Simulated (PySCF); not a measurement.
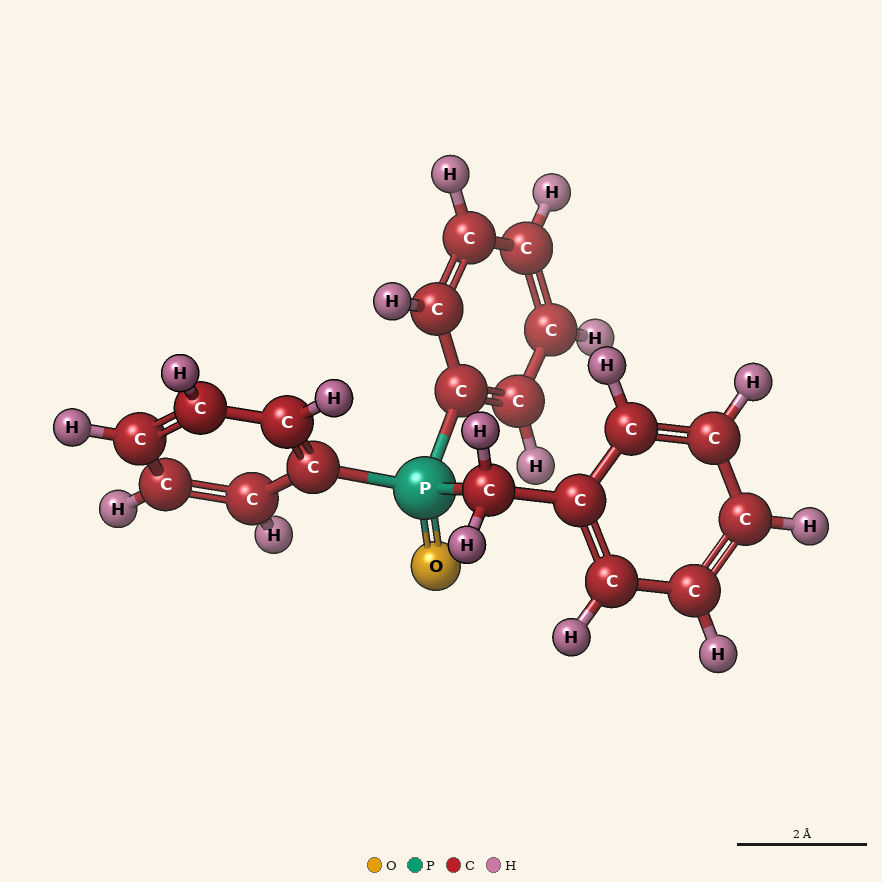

Atoms fade into the background with distance from the viewer. Computed geometry: GFN2-xTB optimisation. No frequency run is at hand to confirm it as a minimum. Masses are those of the most abundant isotopes; constants are for the rigid equilibrium geometry.

Question: What kind of rotor is it, and what are its rotational constants in MHz?

Answer: An asymmetric top (C1): A = 486, B = 218, C = 177 MHz. Ray's parameter κ is −0.73, nearer the prolate limit.

Run time: the KT3/pcSseg-1 NMR shielding run behind this (38 atoms in its input) needed 94 s of wall time on one thread of Arm Neoverse N1, with a peak memory of 0.64 GiB. The host was shared with other jobs.
